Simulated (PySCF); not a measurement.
**Ge2PH7: core binding energies at several levels of theory**

Aim: compute the core binding energies of Ge2PH7 (`[PH2][GeH2][GeH3]`) at several levels, and see how far they spread and what each costs.

Programs: PySCF 2.14.0, with density-fitted response routines of our own. Each step states its level of theory. These are calculated values for one molecule in the gas phase, unless marked as measured. Atoms are numbered from 0 throughout.

## 1. The molecule as given

10 atoms, charge 0, multiplicity 1; geometry from: GFN2-xTB. The atoms were then displaced at random by about 0.01 Å, so the start is not that level's minimum.

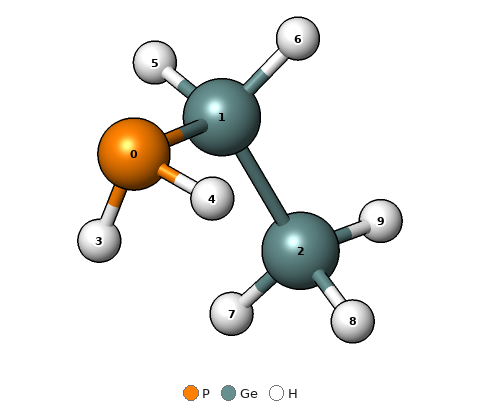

As it starts; phosphorus orange, germanium teal, hydrogen white, atoms numbered.

## 2. Geometry optimisation at PBE0-D3(BJ)/def2-SVP

The job: settings as JSON, then the geometry in Å.

```
{"job": {"xc": "PBE0", "basis": "def2-SVP", "d3": "d3bj", "grid": 1, "shake": 0.01, "kind": "geom"}, "charge": 0, "multiplicity": 1}
P     -2.412760    -0.107970    -0.261650
Ge    -0.362720     0.899720    -0.358180
Ge     1.529050    -0.415120     0.255550
H     -1.918300    -1.302260    -0.719700
H     -2.272830    -0.457950     1.052280
H     -0.163110     1.460720    -1.755570
H     -0.392610     2.165050     0.480520
H      1.958810    -1.401130    -0.794770
H      1.300230    -1.236250     1.513040
H      2.784690     0.374260     0.567430
```

Run with:

```sh
OMP_NUM_THREADS=1 python probes_run.py task.json out
```

This one command runs all jobs of the session in turn.

Standard output:

```text
step   0  E = -4498.27985186  max force = 0.028233
step   1  E = -4498.28680578  max force = 0.007228
step   2  E = -4498.28732725  max force = 0.001216
step   3  E = -4498.28737113  max force = 0.000314
step   4  E = -4498.28742269  max force = 0.001190
step   5  E = -4498.28747757  max force = 0.001354
step   6  E = -4498.28752487  max force = 0.000874
step   7  E = -4498.28755294  max force = 0.000489
step   8  E = -4498.28757522  max force = 0.000444
step   9  E = -4498.28759455  max force = 0.000544
step  10  E = -4498.28760587  max force = 0.000442
optimisation converged
```

It took 67 s on 1 thread of Arm Neoverse V1, shared host; peak memory 0.5 GiB.

Relaxation path:

| step | energy from step 0 (eV) | largest force component (eV/Å) |
| --- | --- | --- |
| 0 | 0.0000 | 1.4518 |
| 1 | -0.1892 | 0.3717 |
| 2 | -0.2034 | 0.0625 |
| 3 | -0.2046 | 0.0161 |
| 4 | -0.2060 | 0.0612 |
| 5 | -0.2075 | 0.0696 |
| 6 | -0.2088 | 0.0449 |
| 7 | -0.2096 | 0.0251 |
| 8 | -0.2102 | 0.0228 |
| 9 | -0.2107 | 0.0280 |
| 10 | -0.2110 | 0.0227 |

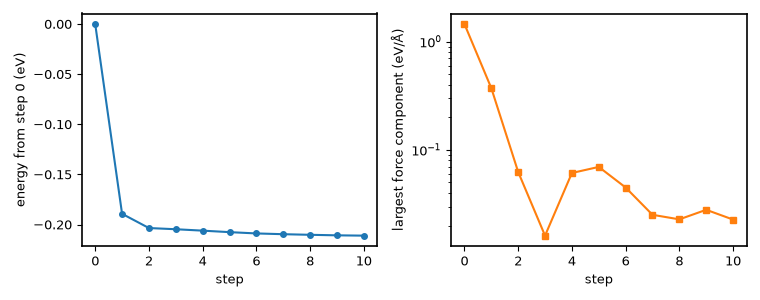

Energy and force, step by step.

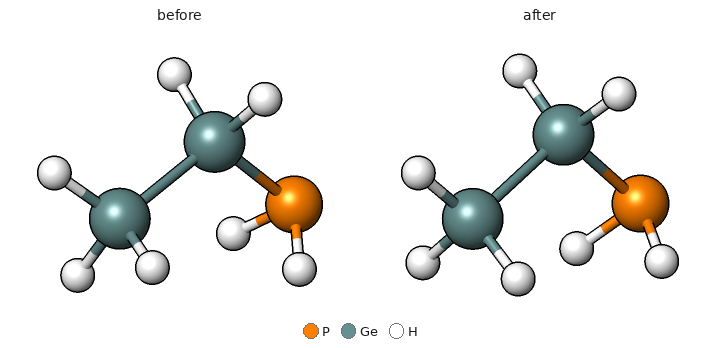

The geometry before (left) and after (right).

Distances of close pairs at the start and the end, largest changes first:

| bond | before (Å) | after (Å) | change (Å) |
| --- | --- | --- | --- |
| P0–H4 | 1.367 | 1.430 | +0.064 |
| P0–H3 | 1.371 | 1.431 | +0.059 |
| P0–Ge1 | 2.286 | 2.335 | +0.048 |
| Ge1–Ge2 | 2.384 | 2.423 | +0.039 |
| Ge2–H7 | 1.503 | 1.540 | +0.037 |
| Ge2–H9 | 1.516 | 1.541 | +0.025 |
| Ge1–H6 | 1.518 | 1.542 | +0.024 |
| Ge1–H5 | 1.519 | 1.542 | +0.023 |

The final coordinates are the input of the step that follows.

| at the end point | value |
| --- | --- |
| point group (found at 0.08 Å tolerance) | C1 |
| rotational constants (GHz, main isotopes) | 5.543, 1.235, 1.046 |
| dipole moment (D) | 0.80 |

## 3. Core-electron binding energies: SCAN, X2C

The job: settings as JSON, then the geometry in Å.

```
{"job": {"kind": "xps"}, "charge": 0, "multiplicity": 1}
P     -2.462840    -0.144691    -0.236646
Ge    -0.414129     0.962531    -0.400589
Ge     1.447182    -0.483973     0.160879
H     -2.020929    -1.255083    -1.022918
H     -2.124416    -0.786274     0.996237
H     -0.292424     1.487973    -1.845078
H     -0.462431     2.181074     0.542944
H      1.515240    -1.648404    -0.845097
H      1.226242    -1.067828     1.569175
H      2.793065     0.266222     0.140530
```

With the program's defaults for keys left out, this is: delta-SCF UKS SCAN, pcX-2 on the ionised atom, pcseg-1 elsewhere, spin-free X2C.

Standard output:

```text
ground state, core basis on atom 0 (P), 149 functions
  cycle   1  E = -4534.34291950  |g| = 2.13e-01
  cycle   2  E = -4534.34068896  |g| = 2.03e-01
  cycle   3  E = -4534.35231854  |g| = 6.27e-02
  cycle   4  E = -4534.35361183  |g| = 8.88e-03
  cycle   5  E = -4534.35364587  |g| = 3.28e-03
  cycle   6  E = -4534.35364643  |g| = 9.76e-04
  cycle   7  E = -4534.35364667  |g| = 1.83e-04
  E(ground) = -4534.60633217 Eh
hole in P 1s of atom 0
  cycle   1  E = -4454.18855196  |g| = 4.72e+00
  cycle   2  E = -4452.30895609  |g| = 2.55e+00
  cycle   3  E = -4443.42961347  |g| = 2.61e+00
  cycle   4  E = -4455.29419167  |g| = 2.90e-01
  cycle   5  E = -4455.30395348  |g| = 2.66e-01
  cycle   6  E = -4455.34686904  |g| = 3.58e-02
  cycle   7  E = -4455.34746626  |g| = 1.63e-02
  cycle   8  E = -4455.34762765  |g| = 3.42e-03
  cycle   9  E = -4455.34763766  |g| = 6.24e-04
  cycle  10  E = -4455.34763875  |g| = 2.66e-04
  E(ion) = -4455.60165953 Eh   <S^2> = 0.7521   hole on atom = 1.000   binding energy = 2149.827 eV
hole in P 2p of atom 0
  cycle   1  E = -4528.92658876  |g| = 1.38e+00
  cycle   2  E = -4527.89000714  |g| = 1.63e+00
  cycle   3  E = -4529.13862237  |g| = 4.49e-01
  cycle   4  E = -4529.30336586  |g| = 1.84e-01
  cycle   5  E = -4529.32383505  |g| = 5.13e-02
  cycle   6  E = -4529.32574094  |g| = 1.80e-02
  cycle   7  E = -4529.32593382  |g| = 6.87e-03
  cycle   8  E = -4529.32596685  |g| = 2.28e-03
  cycle   9  E = -4529.32597114  |g| = 7.42e-04
  cycle  10  E = -4529.32597161  |g| = 4.04e-04
  E(ion) = -4529.58965598 Eh   <S^2> = 0.7537   hole on atom = 1.002   binding energy = 136.511 eV
  2p3/2 = 136.277 eV   2p1/2 = 137.168 eV
```

Run time: 7.7 s. Hardware: 1 thread of Arm Neoverse V1, shared host; peak memory 0.41 GiB.

Binding energies by hole, beside the orbital energy of the ground state; the difference holds orbital relaxation and, for a density functional, its self-interaction error:

| hole | stands for | environment | ΔSCF (eV; 2p as the shell's mean) | −ε (eV) | ⟨S²⟩ |
| --- | --- | --- | --- | --- | --- |
| P1s on P0 | P0 | phosphorus bonded to Ge, 2 H | 2149.83 | 2092.9 | 0.752 |
| P2p on P0 | P0 | phosphorus bonded to Ge, 2 H | 136.57 | 125.9 | 0.754 |

With the spin-orbit splitting: P0 2p3/2 136.28, 2p1/2 137.17 eV. The table gives each 2p level as the mean over the whole 2p shell (two parts 2p3/2, one part 2p1/2), which differs a little from the single hole in the log.

## 4. Core-electron binding energies: B3LYP, X2C

Settings changed since step 3:

```diff
@@ -1,2 +1,2 @@
-{"job": {"kind": "xps"}, "charge": 0, "multiplicity": 1}
+{"job": {"kind": "xps", "xc": "B3LYP"}, "charge": 0, "multiplicity": 1}
 P     -2.462840    -0.144691    -0.236646
```

Level: delta-SCF UKS B3LYP, pcX-2 on the ionised atom, pcseg-1 elsewhere, spin-free X2C.

Standard output:

```text
ground state, core basis on atom 0 (P), 149 functions
  cycle   1  E = -4534.50618200  |g| = 1.65e-01
  cycle   2  E = -4534.50635970  |g| = 1.53e-01
  cycle   3  E = -4534.51373383  |g| = 3.25e-02
  cycle   4  E = -4534.51403275  |g| = 2.93e-03
  cycle   5  E = -4534.51403172  |g| = 1.51e-03
  cycle   6  E = -4534.51403313  |g| = 2.34e-04
  E(ground) = -4534.52117933 Eh
hole in P 1s of atom 0
  cycle   1  E = -4454.41975553  |g| = 4.76e+00
  cycle   2  E = -4454.62572771  |g| = 2.14e+00
  cycle   3  E = -4455.17916218  |g| = 7.90e-01
  cycle   4  E = -4455.52115980  |g| = 2.80e-01
  cycle   5  E = -4455.57259195  |g| = 3.78e-02
  cycle   6  E = -4455.57334636  |g| = 1.72e-02
  cycle   7  E = -4455.57354346  |g| = 2.65e-03
  cycle   8  E = -4455.57354788  |g| = 6.53e-04
  cycle   9  E = -4455.57354936  |g| = 1.81e-04
  E(ion) = -4455.58074951 Eh   <S^2> = 0.7518   hole on atom = 1.000   binding energy = 2148.079 eV
hole in P 2p of atom 0
  cycle   1  E = -4529.11239233  |g| = 1.37e+00
  cycle   2  E = -4529.03206707  |g| = 1.15e+00
  cycle   3  E = -4529.47624848  |g| = 1.91e-01
  cycle   4  E = -4529.50011034  |g| = 7.40e-02
  cycle   5  E = -4529.50377517  |g| = 1.33e-02
  cycle   6  E = -4529.50388865  |g| = 1.51e-03
  cycle   7  E = -4529.50389071  |g| = 7.53e-04
  cycle   8  E = -4529.50389049  |g| = 1.91e-04
  E(ion) = -4529.51102870 Eh   <S^2> = 0.7525   hole on atom = 1.002   binding energy = 136.333 eV
  2p3/2 = 136.098 eV   2p1/2 = 136.983 eV
```

Run time: 13 s. Hardware: 1 thread of Arm Neoverse V1, shared host; peak memory 0.51 GiB.

The holes in one table. −ε is the ground-state orbital energy:

| hole | stands for | environment | ΔSCF (eV; 2p as the shell's mean) | −ε (eV) | ⟨S²⟩ |
| --- | --- | --- | --- | --- | --- |
| P1s on P0 | P0 | phosphorus bonded to Ge, 2 H | 2148.08 | 2102.4 | 0.752 |
| P2p on P0 | P0 | phosphorus bonded to Ge, 2 H | 136.39 | 128.1 | 0.753 |

With the spin-orbit splitting: P0 2p3/2 136.10, 2p1/2 136.98 eV. The table gives each 2p level as the mean over the whole 2p shell (two parts 2p3/2, one part 2p1/2), which differs a little from the single hole in the log.

## 5. Core-electron binding energies: PBE0, X2C

Settings changed since step 4:

```diff
@@ -1,2 +1,2 @@
-{"job": {"kind": "xps", "xc": "B3LYP"}, "charge": 0, "multiplicity": 1}
+{"job": {"kind": "xps", "xc": "PBE0"}, "charge": 0, "multiplicity": 1}
 P     -2.462840    -0.144691    -0.236646
```

With the program's defaults for keys left out, this is: delta-SCF UKS PBE0, pcX-2 on the ionised atom, pcseg-1 elsewhere, spin-free X2C.

Standard output:

```text
ground state, core basis on atom 0 (P), 149 functions
  cycle   1  E = -4533.71515221  |g| = 1.54e-01
  cycle   2  E = -4533.71660636  |g| = 1.27e-01
  cycle   3  E = -4533.72173807  |g| = 2.97e-02
  cycle   4  E = -4533.72197811  |g| = 2.88e-03
  cycle   5  E = -4533.72197988  |g| = 1.34e-03
  cycle   6  E = -4533.72197896  |g| = 1.98e-04
  E(ground) = -4533.72763632 Eh
hole in P 1s of atom 0
  cycle   1  E = -4453.65414206  |g| = 4.76e+00
  cycle   2  E = -4454.05500503  |g| = 1.98e+00
  cycle   3  E = -4454.56226228  |g| = 6.43e-01
  cycle   4  E = -4454.77629231  |g| = 2.17e-01
  cycle   5  E = -4454.80727315  |g| = 2.54e-02
  cycle   6  E = -4454.80761699  |g| = 1.05e-02
  cycle   7  E = -4454.80768956  |g| = 1.58e-03
  cycle   8  E = -4454.80769095  |g| = 4.59e-04
  E(ion) = -4454.81341414 Eh   <S^2> = 0.7519   hole on atom = 1.000   binding energy = 2147.365 eV
hole in P 2p of atom 0
  cycle   1  E = -4528.32968146  |g| = 1.36e+00
  cycle   2  E = -4528.33795348  |g| = 1.05e+00
  cycle   3  E = -4528.70111178  |g| = 1.61e-01
  cycle   4  E = -4528.71807829  |g| = 5.99e-02
  cycle   5  E = -4528.72047072  |g| = 1.02e-02
  cycle   6  E = -4528.72052991  |g| = 1.34e-03
  cycle   7  E = -4528.72053204  |g| = 6.50e-04
  cycle   8  E = -4528.72053343  |g| = 1.99e-04
  E(ion) = -4528.72619609 Eh   <S^2> = 0.7530   hole on atom = 1.002   binding energy = 136.096 eV
  2p3/2 = 135.860 eV   2p1/2 = 136.742 eV
```

Run time: 12 s. Hardware: 1 thread of Arm Neoverse V1, shared host; peak memory 0.47 GiB.

The holes in one table. −ε is the ground-state orbital energy:

| hole | stands for | environment | ΔSCF (eV; 2p as the shell's mean) | −ε (eV) | ⟨S²⟩ |
| --- | --- | --- | --- | --- | --- |
| P1s on P0 | P0 | phosphorus bonded to Ge, 2 H | 2147.37 | 2106.6 | 0.752 |
| P2p on P0 | P0 | phosphorus bonded to Ge, 2 H | 136.15 | 129.1 | 0.753 |

With the spin-orbit splitting: P0 2p3/2 135.86, 2p1/2 136.74 eV. The table gives each 2p level as the mean over the whole 2p shell (two parts 2p3/2, one part 2p1/2), which differs a little from the single hole in the log.

## 6. Core holes by ΔSCF: PBE, X2C

Settings changed since step 5:

```diff
@@ -1,2 +1,2 @@
-{"job": {"kind": "xps", "xc": "PBE0"}, "charge": 0, "multiplicity": 1}
+{"job": {"kind": "xps", "xc": "PBE"}, "charge": 0, "multiplicity": 1}
 P     -2.462840    -0.144691    -0.236646
```

Level: delta-SCF UKS PBE, pcX-2 on the ionised atom, pcseg-1 elsewhere, spin-free X2C.

Standard output:

```text
ground state, core basis on atom 0 (P), 149 functions
  cycle   1  E = -4533.58670077  |g| = 2.11e-01
  cycle   2  E = -4533.58318212  |g| = 2.14e-01
  cycle   3  E = -4533.59673316  |g| = 7.51e-02
  cycle   4  E = -4533.59859730  |g| = 7.63e-03
  cycle   5  E = -4533.59861364  |g| = 3.64e-03
  cycle   6  E = -4533.59862046  |g| = 1.03e-03
  cycle   7  E = -4533.59861965  |g| = 1.11e-04
  E(ground) = -4533.60647568 Eh
hole in P 1s of atom 0
  cycle   1  E = -4453.56853968  |g| = 4.79e+00
  cycle   2  E = -4451.09185738  |g| = 2.87e+00
  cycle   3  E = -4441.22656217  |g| = 2.80e+00
  cycle   4  E = -4454.64706448  |g| = 3.08e-01
  cycle   5  E = -4454.65690609  |g| = 3.31e-01
  cycle   6  E = -4454.72883578  |g| = 4.51e-02
  cycle   7  E = -4454.73007716  |g| = 1.72e-02
  cycle   8  E = -4454.73026335  |g| = 3.82e-03
  cycle   9  E = -4454.73027196  |g| = 6.95e-04
  cycle  10  E = -4454.73027170  |g| = 1.99e-04
  E(ion) = -4454.73821580 Eh   <S^2> = 0.7514   hole on atom = 1.000   binding energy = 2146.115 eV
hole in P 2p of atom 0
  cycle   1  E = -4528.21740838  |g| = 1.38e+00
  cycle   2  E = -4525.74833793  |g| = 1.93e+00
  cycle   3  E = -4527.98678286  |g| = 8.16e-01
  cycle   4  E = -4528.59782773  |g| = 1.40e-01
  cycle   5  E = -4528.59971004  |g| = 1.18e-01
  cycle   6  E = -4528.61018033  |g| = 2.38e-02
  cycle   7  E = -4528.61056630  |g| = 5.05e-03
  cycle   8  E = -4528.61057849  |g| = 1.73e-03
  cycle   9  E = -4528.61057900  |g| = 3.75e-04
  E(ion) = -4528.61844486 Eh   <S^2> = 0.7518   hole on atom = 1.002   binding energy = 135.731 eV
  2p3/2 = 135.503 eV   2p1/2 = 136.394 eV
```

Wall time 5.1 s (1 thread of Arm Neoverse V1, shared host); peak memory 0.36 GiB.

Binding energies by hole, beside the orbital energy of the ground state; the difference holds orbital relaxation and, for a density functional, its self-interaction error:

| hole | stands for | environment | ΔSCF (eV; 2p as the shell's mean) | −ε (eV) | ⟨S²⟩ |
| --- | --- | --- | --- | --- | --- |
| P1s on P0 | P0 | phosphorus bonded to Ge, 2 H | 2146.11 | 2081.6 | 0.751 |
| P2p on P0 | P0 | phosphorus bonded to Ge, 2 H | 135.80 | 123.0 | 0.752 |

With the spin-orbit splitting: P0 2p3/2 135.50, 2p1/2 136.39 eV. The table gives each 2p level as the mean over the whole 2p shell (two parts 2p3/2, one part 2p1/2), which differs a little from the single hole in the log.

(Continued in part 2 of 2.)
